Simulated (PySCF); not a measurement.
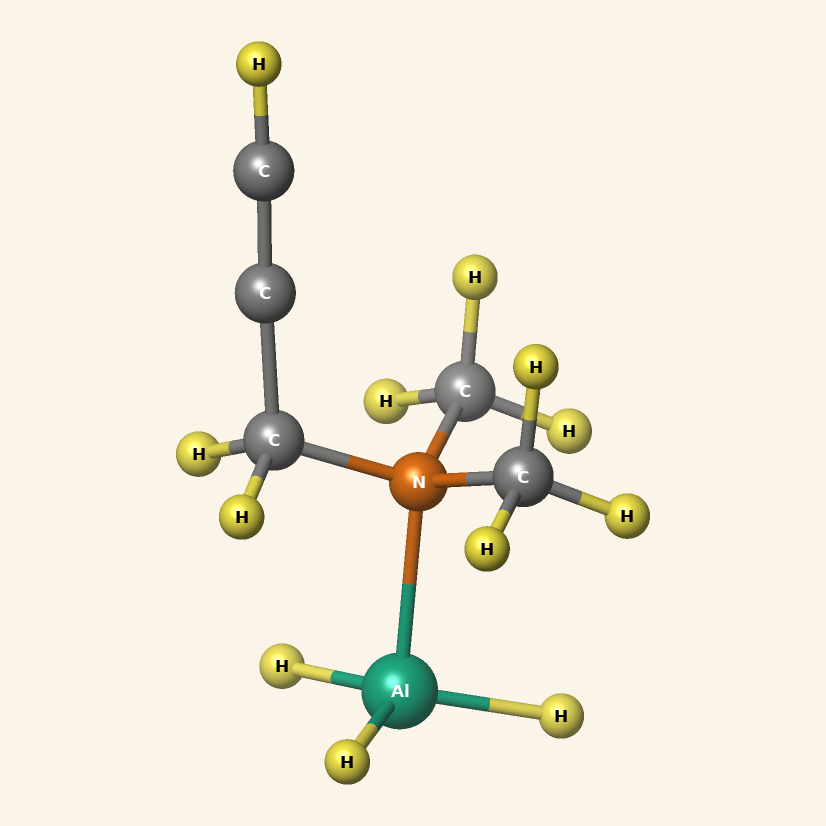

A ball-and-stick model of a molecule. Every bond is drawn as one stick, whatever its order.

Computed geometry: GFN2-xTB optimisation. No frequency run is at hand to confirm it as a minimum.

Identify the structure.

The molecule is C₅H₁₂AlN. SMILES: `C#CC[N+](C)(C)[AlH3-]`. Among its groups: alkyne. This geometry has Cs symmetry. Coordination: 2 C linear; 3 C tetrahedral; 1 N tetrahedral; 1 Al tetrahedral.

The parts below concern this one geometry. Atoms keep their numbers from picture to picture.

**Shape**

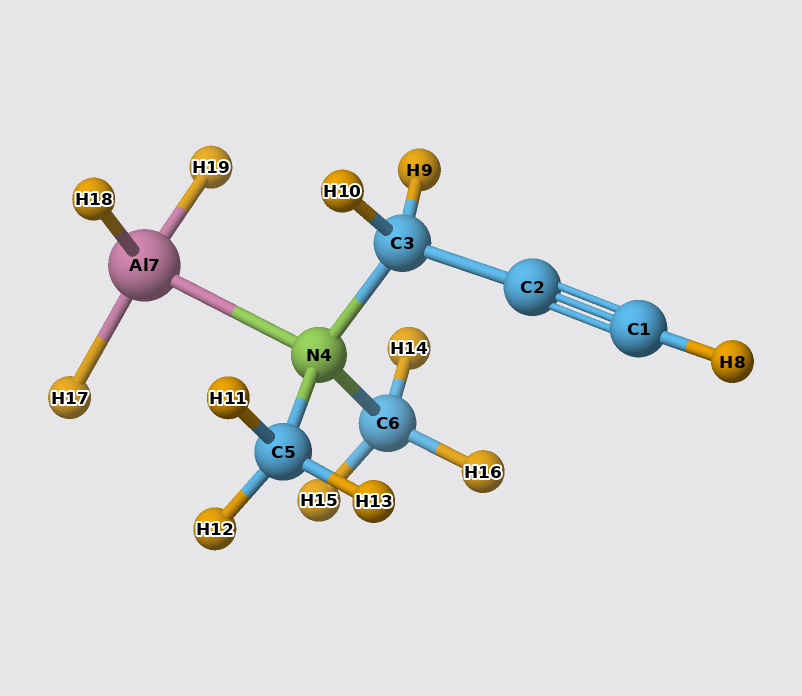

Numbered structure. No frequency run is at hand to confirm it as a minimum.

What are the angles C2–C1–H8, C1–C2–C3, C2–C3–N4, C2–C3–H9, N4–C3–H9, C3–N4–C5, C3–N4–Al7, C5–N4–C6, C5–N4–Al7, N4–C5–H11, N4–C5–H12, N4–C5–H13, N4–Al7–H17, N4–Al7–H18?

```tsv
angle	degrees
C2–C1–H8	178.1
C1–C2–C3	177.5
C2–C3–N4	113.8
C2–C3–H9	110.0
N4–C3–H9	107.6
C3–N4–C5	111.1
C3–N4–Al7	105.7
C5–N4–C6	110.9
C5–N4–Al7	108.9
N4–C5–H11	108.9
N4–C5–H12	108.8
N4–C5–H13	111.9
N4–Al7–H17	98.5
N4–Al7–H18	98.5
```

**Electronic properties**

No frequency run is at hand to confirm it as a minimum. Level of theory: PBE0/pcSseg-1, gas phase (PySCF 2.14.0).

Predict the main results.

- dipole moment: 4.83 D
- HOMO energy (Kohn–Sham orbital): −7.52 eV
- LUMO energy (Kohn–Sham orbital): 0.05 eV
- HOMO–LUMO gap: 7.56 eV

**Charges**

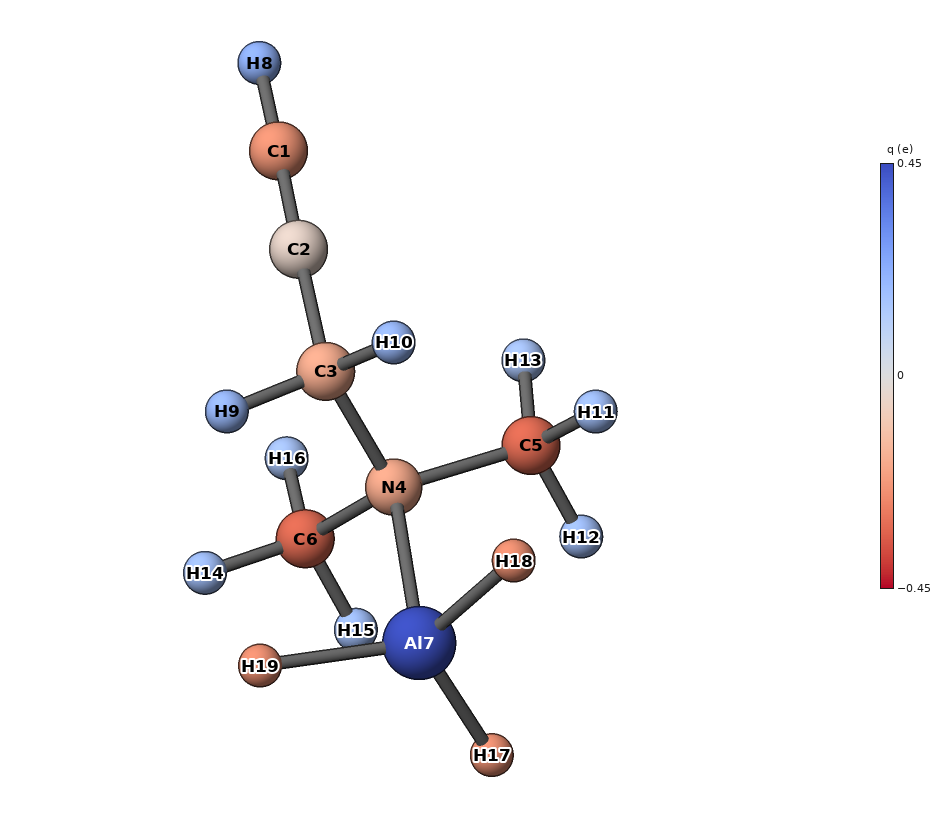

Atoms are coloured by their IAO charges. No frequency run is at hand to confirm it as a minimum. Level of theory: PBE0/pcSseg-1, gas phase (PySCF 2.14.0).

Give the IAO charges atom by atom.

| atom | value (e) |
| --- | --- |
| C1 | −0.23 |
| C2 | −0.04 |
| C3 | −0.17 |
| N4 | −0.18 |
| C5 | −0.31 |
| C6 | −0.31 |
| Al7 | 0.43 |
| H8 | 0.21 |
| H9 | 0.18 |
| H10 | 0.18 |
| H11 | 0.16 |
| H12 | 0.16 |
| H13 | 0.15 |
| H14 | 0.16 |
| H15 | 0.16 |
| H16 | 0.15 |
| H17 | −0.23 |
| H18 | −0.24 |
| H19 | −0.24 |

**Quadrupole coupling**

No frequency run is at hand to confirm it as a minimum. Electric field gradients from the ground-state density, PBE0/pcSseg-1 (PySCF 2.14.0), non-relativistic apart from any core potentials.

Give the largest field-gradient component, the quadrupole coupling constant and the asymmetry for 14N at N4 (Q = 20.44 mb), 27Al at Al7 (Q = 146.6 mb), 2H at H8 (Q = 2.86 mb), 2H at H9 (Q = 2.86 mb), 2H at H11 (Q = 2.86 mb), 2H at H12 (Q = 2.86 mb).

```json
{"atom": "N4", "V_zz (a.u.)": "−0.855", "e²qQ/h (MHz)": "−4.11", "η": "0.12"}
{"atom": "Al7", "V_zz (a.u.)": "0.864", "e²qQ/h (MHz)": "29.8", "η": "0.03"}
{"atom": "H8", "V_zz (a.u.)": "0.394", "e²qQ/h (MHz)": "0.265", "η": "0.01"}
{"atom": "H9", "V_zz (a.u.)": "0.282", "e²qQ/h (MHz)": "0.190", "η": "0.06"}
{"atom": "H11", "V_zz (a.u.)": "0.299", "e²qQ/h (MHz)": "0.201", "η": "0.08"}
{"atom": "H12", "V_zz (a.u.)": "0.300", "e²qQ/h (MHz)": "0.201", "η": "0.07"}
```

The geometry is semi-empirical. Around Al such bond lengths and angles can be off by a tenth of an ångström or more and by several degrees, and values that hang on the shape move with them.

Run time: the PBE0/pcSseg-1 NMR shielding run behind this (19 atoms in its input) needed 22 s (wall time) on one thread (processor not recorded).
